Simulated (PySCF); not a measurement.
**One shape, several levels: C4H5N (cyclopropanecarbonitrile)**

Aim: a comparison of 6 runs (B3LYP/def2-SVP, PBE/def2-SVP, SVWN5/def2-SVP, revPBE/def2-SVP, wB97X/def2-SVP, CCSD(T)/def2-SVP) of C4H5N (cyclopropanecarbonitrile). The job is set up through a Python script.

Program for the calculation: PySCF 2.14.0.

1 further run of the same task is left out (set aside as unsound or not needed).

## Step 1: Starting point

The species is C4H5N (10 atoms), meant as a singlet with charge 0. As SMILES, `N#CC1CC1`. The coordinates come from a GFN2-xTB relaxation.

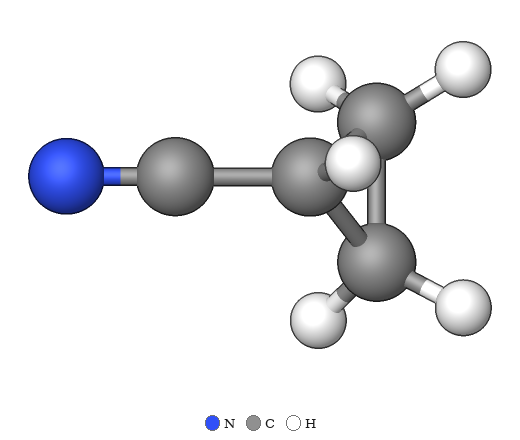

The structure, seen from a chosen angle (nitrogen blue, carbon grey, hydrogen white).

## Step 2: A single-point energy at B3LYP/def2-SVP (run 1)

run.py reads:

```python
from pyscf import gto, dft

mol = gto.M(
    atom=[
    ('N', (-0.806010, -1.591310, 2.130890)),
    ('C', (-0.222950, -1.021330, 1.327170)),
    ('C', (0.492030, -0.309080, 0.328590)),
    ('C', (-0.147400, -0.128690, -1.026880)),
    ('C', (-0.029760, 1.038750, -0.108230)),
    ('H', (1.564920, -0.454880, 0.376160)),
    ('H', (0.498810, -0.181240, -1.889910)),
    ('H', (-1.123580, -0.563380, -1.181130)),
    ('H', (-0.924950, 1.406680, 0.370210)),
    ('H', (0.698890, 1.804480, -0.326860)),
],
    max_memory=1860,
    basis='def2-svp',
    verbose=4,
    spin=0,
)

ks = dft.RKS(mol, xc='b3lyp')
ks.conv_tol = 1e-10
ks.grids.level = 5
ks.kernel()
if not ks.converged:
    ks = ks.newton().run(ks.mo_coeff, ks.mo_occ)

energy = ks.e_tot
print('E(%s) = %.9f' % ('B3LYP', energy))
```

Started as:

```console
OMP_NUM_THREADS=1 python run.py
```

What it wrote:

```text
PySCF version 2.14.0

[... 80 lines left out ...]
converged SCF energy = -209.980871650981
E(B3LYP) = -209.980871651
```

It took 39 s on 1 thread of Intel Xeon at 2.70GHz, shared host; peak memory 0.48 GiB.

## Step 3: A single-point energy at PBE/def2-SVP (run 2)

mol.xyz reads:

```xyz
10

N     -0.806010    -1.591310     2.130890
C     -0.222950    -1.021330     1.327170
C      0.492030    -0.309080     0.328590
C     -0.147400    -0.128690    -1.026880
C     -0.029760     1.038750    -0.108230
H      1.564920    -0.454880     0.376160
H      0.498810    -0.181240    -1.889910
H     -1.123580    -0.563380    -1.181130
H     -0.924950     1.406680     0.370210
H      0.698890     1.804480    -0.326860
```

job.py reads:

```python
from pyscf import gto, dft

mol = gto.M(
    atom='mol.xyz',
    basis='def2-svp',
    charge=0,
    verbose=3,
    max_memory=1860,
)

ks = dft.RKS(mol, xc='pbe')
ks.conv_tol = 1e-10
ks.grids.level = 5
ks.kernel()
if not ks.converged:
    ks = ks.newton().run(ks.mo_coeff, ks.mo_occ)

e_tot = ks.e_tot
print('E = %.10f Eh' % e_tot)
```

Started as:

```console
OMP_NUM_THREADS=1 python job.py
```

What it wrote:

```text
converged SCF energy = -209.709862929341
E = -209.7098629293 Eh
```

Run time: 39 s. Hardware: 1 thread of Intel Xeon at 2.70GHz, shared host; peak memory 0.48 GiB.

Runs 3 to 5 aren't shown in full; the table further down has their settings and results.

## Step 4: The energy at CCSD(T)/def2-SVP (run 6)

input.py reads:

```python
from pyscf import gto, cc

molecule = gto.M(
    atom='''
N     -0.806010    -1.591310     2.130890
C     -0.222950    -1.021330     1.327170
C      0.492030    -0.309080     0.328590
C     -0.147400    -0.128690    -1.026880
C     -0.029760     1.038750    -0.108230
H      1.564920    -0.454880     0.376160
H      0.498810    -0.181240    -1.889910
H     -1.123580    -0.563380    -1.181130
H     -0.924950     1.406680     0.370210
H      0.698890     1.804480    -0.326860
''',
    max_memory=1860,
    charge=0,
    verbose=3,
    basis='def2-svp',
)

hf = molecule.RHF()
hf.conv_tol = 1e-10
hf.kernel()
if not hf.converged:
    hf = hf.newton().run(hf.mo_coeff, hf.mo_occ)

mycc = cc.CCSD(hf, frozen=5)
mycc.kernel()
e_t = mycc.ccsd_t()
energy = mycc.e_tot + e_t
print('Final energy', energy)
```

Started as:

```console
OMP_NUM_THREADS=1 python input.py
```

What it wrote:

```text
converged SCF energy = -208.636334723034
E(CCSD) = -209.357472195575  E_corr = -0.7211374725415146
CCSD(T) correction = -0.0270847143538952
Final energy -209.38455690992893
```

Wall time 53 s (1 thread of Intel Xeon at 2.70GHz, shared host); peak memory 0.61 GiB.

## Step 5: All runs side by side

```
run             level  integration grid  frozen core orbitals  energy (Eh)  dipole moment (D) of the reference  HOMO energy (eV)  LUMO energy (eV)  wall time
  1    B3LYP/def2-SVP                 5                     –  -209.980872                                4.05             -8.22              0.58       39 s
  2      PBE/def2-SVP                 5                     –  -209.709863                                4.00             -7.18             -0.18       39 s
  3    SVWN5/def2-SVP                 5                     –  -208.091997                                4.06             -7.35             -0.38       25 s
  4   revPBE/def2-SVP                 5                     –  -209.925818                                3.99             -7.13             -0.11       39 s
  5    wB97X/def2-SVP                 5                     –  -209.927302                                4.09            -10.89              3.11       49 s
  6  CCSD(T)/def2-SVP                 –                     5  -209.384557                                4.39            -11.49              4.26       53 s
```

## Step 6: Outcome

| quantity | value |
| --- | --- |
| run 6: total energy | -209.38456 Eh |
| run 6: dipole moment (Hartree–Fock density) | 4.39 D |
| run 6: HOMO energy (Hartree–Fock orbitals) | -11.49 eV |
| run 6: LUMO energy (Hartree–Fock orbitals) | 4.26 eV |
| run 6: HOMO–LUMO gap (Hartree–Fock orbitals) | 15.75 eV |
| run 6: correlation energy (5 core orbitals frozen) | -748.2 mEh |
| run 6: (T) correction | -27.08 mEh |
| run 6: T1 diagnostic | 0.011 |

In words: Over runs 1, 2, 3, 4, 5 the dipole moment (its size) runs from 3.99 D (revPBE/def2-SVP) to 4.09 D (wB97X/def2-SVP). Over runs 1, 2, 3, 4, 5 the HOMO–LUMO gap runs from 6.97 eV (SVWN5/def2-SVP) to 13.99 eV (wB97X/def2-SVP). Totals of different functionals can't be ranked against each other. All runs together took 4.1 min, the longest 53 s.
